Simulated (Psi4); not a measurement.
## CH4ClSi: energy and gradient calculation

- system: CH4ClSi, multiplicity 2, SMILES [CH2][SiH2]Cl
- method: PBE/cc-pVTZ, UKS (Psi4 1.11)

The geometry comes from this level: PBE0-D4/def2-TZVP.

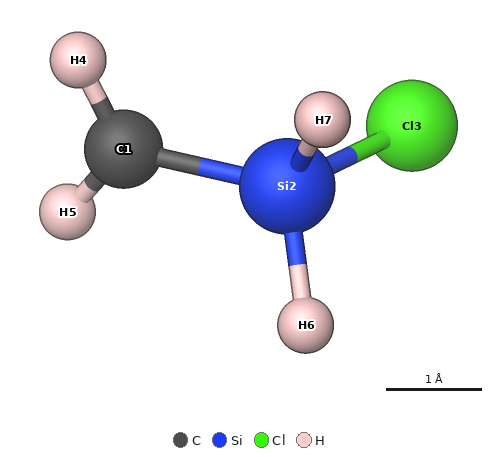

Fig. 1: The structure as given in the input (ball-and-stick view, seen at a tilt; atoms are numbered from 1 in the order of the input).

The input (ch4clsi.py):
```python
import psi4

psi4.set_memory(1600000000)
psi4.set_num_threads(1)
psi4.core.set_output_file('run.log', False)

geom = psi4.geometry("""
0 2
C     -0.956100     0.088100    -0.602700
Si     0.657000     0.049300     0.264700
Cl     0.631500    -1.390200     1.747300
H     -1.161100    -0.521500    -1.476700
H     -1.796100     0.671900    -0.240300
H      0.934800     1.344000     0.929100
H      1.751200    -0.309700    -0.667000
symmetry c1
""")

options = {'basis': 'cc-pVTZ', 'reference': 'uks', 'scf_type': 'df', 'guess': 'sadno'}
psi4.set_options(options)

energy_value, wavefunction = psi4.gradient('pbe', return_wfn=True)
print('gradient / Eh bohr^-1')
print(energy_value.np.round(6))
print(f'energy = {wavefunction.energy():.10f} Eh')
for k, v in sorted(psi4.core.scalar_variables().items()):
    print(f'{k:45s} {v:18.10f}')
```

Command:
```bash
python ch4clsi.py
```

Output:
```
gradient() will perform analytic gradient computation.

   => Loading Basis Set <=

    Name: CC-PVTZ
    Role: ORBITAL
    Keyword: BASIS

         ---------------------------------------------------------
                                   SCF
                              UKS Reference
                        1 Threads,   1525 MiB Core
         ---------------------------------------------------------

  ==> Geometry <==

    Molecular point group: c1
    Full point group: C1

    Geometry (in Angstrom), charge = 0, multiplicity = 2:

       Center              X                  Y                   Z               Mass
    ------------   -----------------  -----------------  -----------------  -----------------
         C           -1.319713712879     0.657673686156    -1.359981537899    12.000000000000
         SI           0.293386287121     0.618873686156    -0.492581537899    27.976926534650
         CL           0.267886287121    -0.820626313844     0.990018462101    34.968852682000
         H           -1.524713712879     0.048073686156    -2.233981537899     1.007825032230
         H           -2.159713712879     1.241473686156    -0.997581537899     1.007825032230
         H            0.571186287121     1.913573686156     0.171818462101     1.007825032230
         H            1.387586287121     0.259873686156    -1.424281537899     1.007825032230

  Running in c1 symmetry.

  Rotational constants: A =      0.56667  B =      0.13358  C =      0.11501 [cm^-1]
  Rotational constants: A =  16988.26535  B =   4004.55830  C =   3447.88020 [MHz]
  Nuclear repulsion =  138.173860660809822

  Charge       = 0
  Multiplicity = 2
  Electrons    = 41
  Nalpha       = 21
  Nbeta        = 20

  ==> Algorithm <==

  SCF Algorithm Type is DF.
  DIIS enabled.
  MOM disabled.
  Fractional occupation disabled.
  Guess Type is SADNO.
  Energy threshold   = 1.00e-08
  Density threshold  = 1.00e-08
  Integral threshold = 1.00e-12

  ==> Primary Basis <==

  Basis Set: CC-PVTZ
    Blend: CC-PVTZ
    Number of shells: 58
    Number of basis functions: 154
    Number of Cartesian functions: 173
    Spherical Harmonics?: true
    Max angular momentum: 3

  ==> DFT Potential <==

   => LibXC <=

    Version 7.1.2

   => Composite Functional: PBE <=

    PBE GGA Exchange-Correlation Functional

    Deriv               =              1
    GGA                 =           TRUE
    Meta                =          FALSE

    Exchange Hybrid     =          FALSE
    MP2 Hybrid          =          FALSE

   => Exchange Functionals <=

    1.0000     XC_GGA_X_PBE

   => Correlation Functionals <=

    1.0000     XC_GGA_C_PBE

   => LibXC Density Thresholds  <==

    XC_GGA_C_PBE:  1.00E-12
    XC_GGA_X_PBE:  1.00E-15

   => Molecular Quadrature <=

    Radial Scheme          =       TREUTLER
    Pruning Scheme         =           NONE
    Nuclear Scheme         =       TREUTLER

    Blocking Scheme        =         OCTREE
    BS radius alpha        =              1
    Pruning alpha          =              1
    Radial Points          =             75
    Spherical Points       =            302
    Total Points           =         151297
    Total Blocks           =           1176
    Max Points             =            256
    Max Functions          =            154
    Weights Tolerance      =       1.00E-15

   => Loading Basis Set <=

    Name: (CC-PVTZ AUX)
    Role: JKFIT
    Keyword: DF_BASIS_SCF

  ==> Integral Setup <==

  DFHelper Memory: AOs need 0.084 GiB; user supplied 0.565 GiB.
  SCF_SUBTYPE=INCORE selected. In-core MEM_DF algorithm will be used.
  Using in-core AOs.

  ==> MemDFJK: Density-Fitted J/K Matrices <==

    J tasked:                   Yes
    K tasked:                    No
    wK tasked:                   No
    Memory [MiB]:               578
    Algorithm:                 Core
    Schwarz Cutoff:           1E-12
    Mask sparsity (%):       0.2867
    Fitting Condition:        1E-10

   => Auxiliary Basis Set <=

  Basis Set: (CC-PVTZ AUX)
    Blend: CC-PVTZ-JKFIT
    Number of shells: 139
    Number of basis functions: 441
    Number of Cartesian functions: 526
    Spherical Harmonics?: true
    Max angular momentum: 4

  Cached 100.0% of DFT collocation blocks in 0.553 [GiB].

  Minimum eigenvalue in the overlap matrix is 1.6280109982E-03.
  Reciprocal condition number of the overlap matrix is 2.7567286119E-04.
    Using symmetric orthogonalization.

  ==> Pre-Iterations <==

   -------------------------------------------------------
    Irrep   Nso     Nmo     Nalpha   Nbeta   Ndocc  Nsocc
   -------------------------------------------------------
     A        154     154      21      20      20       1
   -------------------------------------------------------
    Total     154     154      21      20      20       1
   -------------------------------------------------------

  ==> Iterations <==

                           Total Energy        Delta E     RMS |[F,P]|

   @DF-UKS iter   1:  -788.96895161367263   -7.88969e+02   9.09324e-03 DIIS/ADIIS
   @DF-UKS iter   2:  -788.25458731853814    7.14364e-01   9.99478e-03 DIIS/ADIIS
   @DF-UKS iter   3:  -789.27043893688460   -1.01585e+00   5.83550e-03 DIIS/ADIIS
   @DF-UKS iter   4:  -789.80520860780530   -5.34770e-01   1.46814e-03 DIIS/ADIIS
   @DF-UKS iter   5:  -789.82349591184527   -1.82873e-02   9.26728e-04 DIIS/ADIIS
   @DF-UKS iter   6:  -789.83486439117155   -1.13685e-02   1.97999e-04 DIIS/ADIIS
   @DF-UKS iter   7:  -789.83527674842514   -4.12357e-04   5.48142e-05 DIIS
   @DF-UKS iter   8:  -789.83531811288901   -4.13645e-05   1.73063e-05 DIIS
   @DF-UKS iter   9:  -789.83532295229384   -4.83940e-06   3.81239e-06 DIIS
   @DF-UKS iter  10:  -789.83532317877530   -2.26481e-07   1.22932e-06 DIIS
   @DF-UKS iter  11:  -789.83532320185759   -2.30823e-08   4.51598e-07 DIIS
   @DF-UKS iter  12:  -789.83532320504389   -3.18630e-09   1.11308e-07 DIIS
   @DF-UKS iter  13:  -789.83532320521817   -1.74282e-10   4.23606e-08 DIIS
   @DF-UKS iter  14:  -789.83532320524716   -2.89901e-11   3.56647e-09 DIIS
  Energy and wave function converged.

  ==> Post-Iterations <==

   Electrons on quadrature grid:
      Nalpha   =   20.9999923565 ; deviation = -7.643e-06
      Nbeta    =   19.9999981456 ; deviation = -1.854e-06
      Ntotal   =   40.9999905022 ; deviation = -9.498e-06

   @Spin Contamination Metric:   3.405940471E-03
   @S^2 Expected:                7.500000000E-01
   @S^2 Observed:                7.534059405E-01
   @S   Expected:                5.000000000E-01
   @S   Observed:                5.000000000E-01

    Orbital Energies [Eh]
    ---------------------

    Alpha Occupied:

       1A   -100.689059     2A    -65.456223     3A     -9.918833
       4A     -9.174483     5A     -6.996928     6A     -6.990718
       7A     -6.990413     8A     -5.083356     9A     -3.496553
      10A     -3.492848    11A     -3.492594    12A     -0.751116
      13A     -0.638482    14A     -0.479470    15A     -0.400355
      16A     -0.353069    17A     -0.342688    18A     -0.331031
      19A     -0.280804    20A     -0.273326    21A     -0.225360

    Alpha Virtual:

      22A     -0.004335    23A      0.001658    24A      0.027864
      25A      0.037799    26A      0.069321    27A      0.081401
      28A      0.150660    29A      0.153699    30A      0.162150
      31A      0.180722    32A      0.188545    33A      0.223438
      34A      0.235045    35A      0.256406    36A      0.272411
      37A      0.285355    38A      0.334551    39A      0.354053
      40A      0.359225    41A      0.373803    42A      0.380306
      43A      0.412503    44A      0.417237    45A      0.445876
      46A      0.467672    47A      0.472658    48A      0.525609
      49A      0.537544    50A      0.565201    51A      0.584819
      52A      0.612101    53A      0.622886    54A      0.738308
      55A      0.763941    56A      0.788007    57A      0.797295
      58A      0.857305    59A      0.866910    60A      0.878832
      61A      0.906381    62A      0.910961    63A      0.977243
      64A      1.007968    65A      1.022675    66A      1.039200
      67A      1.100321    68A      1.104779    69A      1.142396
      70A      1.162784    71A      1.178092    72A      1.246615
      73A      1.287609    74A      1.291591    75A      1.316619
      76A      1.328319    77A      1.368757    78A      1.413051
      79A      1.433861    80A      1.436122    81A      1.496311
      82A      1.550683    83A      1.858595    84A      1.865896
      85A      1.904432    86A      1.933887    87A      1.950735
      88A      1.997440    89A      2.011678    90A      2.012332
      91A      2.091249    92A      2.092741    93A      2.131799
      94A      2.140342    95A      2.182614    96A      2.198944
      97A      2.228718    98A      2.291278    99A      2.318930
     100A      2.359173   101A      2.375786   102A      2.400328
     103A      2.437506   104A      2.450233   105A      2.596584
     106A      2.643082   107A      2.763215   108A      2.768978
     109A      2.843155   110A      2.862310   111A      2.896241
     112A      2.948880   113A      2.968334   114A      2.999514
     115A      3.149750   116A      3.174986   117A      3.197988
     118A      3.226627   119A      3.267903   120A      3.291457
     121A      3.298136   122A      3.345909   123A      3.370395
     124A      3.383063   125A      3.466940   126A      3.507938
     127A      3.547337   128A      3.616697   129A      3.658726
     130A      3.687389   131A      3.700043   132A      3.791608
     133A      3.802795   134A      3.828082   135A      3.903441
     136A      3.914942   137A      3.931933   138A      3.978371
     139A      4.017799   140A      4.039195   141A      4.074634
     142A      4.138635   143A      4.571299   144A      4.576914
     145A      4.643756   146A      4.719547   147A      4.786036
     148A      4.835516   149A      4.924185   150A      5.095686
     151A      5.099823   152A      5.285763   153A      5.645504
     154A     10.843195

    Beta Occupied:

       1A   -100.688704     2A    -65.456311     3A     -9.906395
       4A     -9.174125     5A     -6.996158     6A     -6.990291
       7A     -6.990172     8A     -5.083444     9A     -3.496546
      10A     -3.492934    11A     -3.492850    12A     -0.748949
      13A     -0.607868    14A     -0.475318    15A     -0.392022
      16A     -0.348311    17A     -0.334506    18A     -0.329751
      19A     -0.276688    20A     -0.272612

    Beta Virtual:

      21A     -0.148846    22A      0.005049    23A      0.008808
      24A      0.028998    25A      0.043197    26A      0.073028
      27A      0.084514    28A      0.154889    29A      0.155309
      30A      0.166289    31A      0.181505    32A      0.195540
      33A      0.237796    34A      0.240004    35A      0.268015
      36A      0.273068    37A      0.310253    38A      0.341348
      39A      0.359010    40A      0.368444    41A      0.374876
      42A      0.387452    43A      0.423761    44A      0.427093
      45A      0.466222    46A      0.479299    47A      0.483341
      48A      0.530836    49A      0.541722    50A      0.574741
      51A      0.592756    52A      0.618753    53A      0.628449
      54A      0.742018    55A      0.772842    56A      0.799523
      57A      0.802178    58A      0.860305    59A      0.878276
      60A      0.888751    61A      0.908183    62A      0.921608
      63A      0.981617    64A      1.019370    65A      1.037646
      66A      1.052892    67A      1.112770    68A      1.118629
      69A      1.148899    70A      1.166745    71A      1.183074
      72A      1.249030    73A      1.292104    74A      1.295634
      75A      1.325788    76A      1.344213    77A      1.373542
      78A      1.417628    79A      1.444335    80A      1.446167
      81A      1.510225    82A      1.552018    83A      1.860862
      84A      1.867477    85A      1.920376    86A      1.936492
      87A      1.958255    88A      2.006268    89A      2.013179
      90A      2.038257    91A      2.092978    92A      2.101872
      93A      2.138424    94A      2.165146    95A      2.183670
      96A      2.211868    97A      2.232207    98A      2.311978
      99A      2.333641   100A      2.366391   101A      2.383401
     102A      2.412778   103A      2.440816   104A      2.479817
     105A      2.624647   106A      2.682910   107A      2.770647
     108A      2.802153   109A      2.864504   110A      2.887134
     111A      2.956203   112A      2.980363   113A      2.985362
     114A      3.037362   115A      3.181689   116A      3.198590
     117A      3.207582   118A      3.232141   119A      3.281852
     120A      3.303281   121A      3.306830   122A      3.354054
     123A      3.380276   124A      3.389040   125A      3.467906
     126A      3.513443   127A      3.553280   128A      3.623424
     129A      3.664618   130A      3.697983   131A      3.700856
     132A      3.792516   133A      3.805034   134A      3.832311
     135A      3.902780   136A      3.925018   137A      3.933732
     138A      3.976521   139A      4.017119   140A      4.041766
     141A      4.077352   142A      4.140646   143A      4.571960
     144A      4.587317   145A      4.666273   146A      4.726297
     147A      4.822254   148A      4.839738   149A      4.926182
     150A      5.098516   151A      5.105853   152A      5.291043
     153A      5.650730   154A     10.865110

    Final Occupation by Irrep:
              A
    DOCC [    20 ]
    SOCC [     1 ]
    NA   [    21 ]
    NB   [    20 ]

  @DF-UKS Final Energy:  -789.83532320524716

   => Energetics <=

    Nuclear Repulsion Energy =            138.1738606608098223
    One-Electron Energy =               -1365.1741262440023092
    Two-Electron Energy =                 492.8088706171436115
    DFT Exchange-Correlation Energy =     -55.6439282391982672
    Empirical Dispersion Energy =           0.0000000000000000
    VV10 Nonlocal Energy =                  0.0000000000000000
    Total Energy =                       -789.8353232052471640

  UHF NO Occupations:
  HONO-2 :   19  A 1.9997690
  HONO-1 :   20  A 1.9988384
  HONO-0 :   21  A 1.0000000
  LUNO+0 :   22  A 0.0011616
  LUNO+1 :   23  A 0.0002310
  LUNO+2 :   24  A 0.0002234
  LUNO+3 :   25  A 0.0000732

Computation Completed

Properties will be evaluated at   0.000000,   0.000000,   0.000000 [a0]

Properties computed using the SCF density matrix

 Multipole Moments:

 ------------------------------------------------------------------------------------
     Multipole            Electronic (a.u.)      Nuclear  (a.u.)        Total (a.u.)
 ------------------------------------------------------------------------------------

 L = 1.  Multiply by 2.5417464519 to convert [e a0] to [Debye]
 Dipole X            :          1.5552013           -1.8565845           -0.3013832
 Dipole Y            :         -3.6716078            4.0111726            0.3395648
 Dipole Z            :          4.6125722           -5.1206722           -0.5081001
 Magnitude           :                                                    0.6813969

 ------------------------------------------------------------------------------------

	total time  =         14 seconds =       0.23 minutes

         ------------------------------------------------------------
                                   SCF GRAD
         ------------------------------------------------------------

  ==> Geometry <==

    Molecular point group: c1
    Full point group: C1

    Geometry (in Angstrom), charge = 0, multiplicity = 2:

       Center              X                  Y                   Z               Mass
    ------------   -----------------  -----------------  -----------------  -----------------
         C           -1.319713712879     0.657673686156    -1.359981537899    12.000000000000
         SI           0.293386287121     0.618873686156    -0.492581537899    27.976926534650
         CL           0.267886287121    -0.820626313844     0.990018462101    34.968852682000
         H           -1.524713712879     0.048073686156    -2.233981537899     1.007825032230
         H           -2.159713712879     1.241473686156    -0.997581537899     1.007825032230
         H            0.571186287121     1.913573686156     0.171818462101     1.007825032230
         H            1.387586287121     0.259873686156    -1.424281537899     1.007825032230

  Nuclear repulsion =  138.173860660809822

  ==> Basis Set <==

  Basis Set: CC-PVTZ
    Blend: CC-PVTZ
    Number of shells: 58
    Number of basis functions: 154
    Number of Cartesian functions: 173
    Spherical Harmonics?: true
    Max angular momentum: 3

  ==> DFJKGrad: Density-Fitted SCF Gradients <==

    Gradient:                    1
    J tasked:                  Yes
    K tasked:                   No
    wK tasked:                  No
    Integrals threads:           1
    Memory [MiB]:             1144
    Schwarz Cutoff:          1E-12
    Fitting Condition:       1E-10

   => Auxiliary Basis Set <=

  Basis Set: (CC-PVTZ AUX)
    Blend: CC-PVTZ-JKFIT
    Number of shells: 139
    Number of basis functions: 441
    Number of Cartesian functions: 526
    Spherical Harmonics?: true
    Max angular momentum: 4

  ==> DFT Potential <==

   => LibXC <=

    Version 7.1.2

   => Composite Functional: PBE <=

    PBE GGA Exchange-Correlation Functional

    Deriv               =              1
    GGA                 =           TRUE
    Meta                =          FALSE

    Exchange Hybrid     =          FALSE
    MP2 Hybrid          =          FALSE

   => Exchange Functionals <=

    1.0000     XC_GGA_X_PBE

   => Correlation Functionals <=

    1.0000     XC_GGA_C_PBE

   => LibXC Density Thresholds  <==

    XC_GGA_C_PBE:  1.00E-12
    XC_GGA_X_PBE:  1.00E-15

   => Molecular Quadrature <=

    Radial Scheme          =       TREUTLER
    Pruning Scheme         =           NONE
    Nuclear Scheme         =       TREUTLER

    Blocking Scheme        =         OCTREE
    BS radius alpha        =              1
    Pruning alpha          =              1
    Radial Points          =             75
    Spherical Points       =            302
    Total Points           =         151297
    Total Blocks           =           1176
    Max Points             =            256
    Max Functions          =            154
    Weights Tolerance      =       1.00E-15

  -Total Gradient:
     Atom            X                  Y                   Z
    ------   -----------------  -----------------  -----------------
       1        0.001057221188    -0.000300905018     0.000772519718
       2       -0.001086997434    -0.003629437659     0.003274172112
       3        0.000065755507     0.006810885603    -0.007032065061
       4        0.000932954872     0.002403025496     0.003474291252
       5        0.003393281985    -0.002263985184    -0.001342474435
       6       -0.000936197020    -0.003919088203    -0.001980340113
       7       -0.003380566919     0.001000828207     0.002769570474

	total time  =          2 seconds =       0.03 minutes
```

Standard output:
```
gradient / Eh bohr^-1
[[ 1.057e-03 -3.010e-04  7.730e-04]
 [-1.087e-03 -3.629e-03  3.274e-03]
 [ 6.600e-05  6.811e-03 -7.032e-03]
 [ 9.330e-04  2.403e-03  3.474e-03]
 [ 3.393e-03 -2.264e-03 -1.342e-03]
 [-9.360e-04 -3.919e-03 -1.980e-03]
 [-3.381e-03  1.001e-03  2.770e-03]]
energy = -789.8353232052 Eh
CURRENT ENERGY                                   -789.8353232052
CURRENT REFERENCE ENERGY                         -789.8353232052
DD SOLVATION ENERGY                                 0.0000000000
DFT FUNCTIONAL TOTAL ENERGY                      -789.8353232052
DFT TOTAL ENERGY                                 -789.8353232052
DFT VV10 ENERGY                                     0.0000000000
DFT XC ENERGY                                     -55.6439282392
GRID ELECTRONS ALPHA                               20.9999923565
GRID ELECTRONS BETA                                19.9999981456
GRID ELECTRONS TOTAL                               40.9999905022
NUCLEAR REPULSION ENERGY                          138.1738606608
ONE-ELECTRON ENERGY                             -1365.1741262440
PCM POLARIZATION ENERGY                             0.0000000000
PE ENERGY                                           0.0000000000
SCF ITERATION ENERGY                             -789.8353232052
SCF ITERATIONS                                     14.0000000000
SCF TOTAL ENERGY                                 -789.8353232052
TWO-ELECTRON ENERGY                               492.8088706171
XC GRID RADIAL POINTS                              75.0000000000
XC GRID SPHERICAL POINTS                          302.0000000000
XC GRID TOTAL POINTS                           151297.0000000000
```

Key numbers:

- outcome: converged
- total energy: −789.835323 hartree
- basis functions: 154
- largest force: 0.503 eV/Å
- ⟨S²⟩: 0.753
- dipole moment: 1.73 D
- hardware: 1 thread of AMD EPYC (Zen 5), 16 GiB of memory available, shared host
- wall time: 17 s
- peak memory: 0.94 GiB
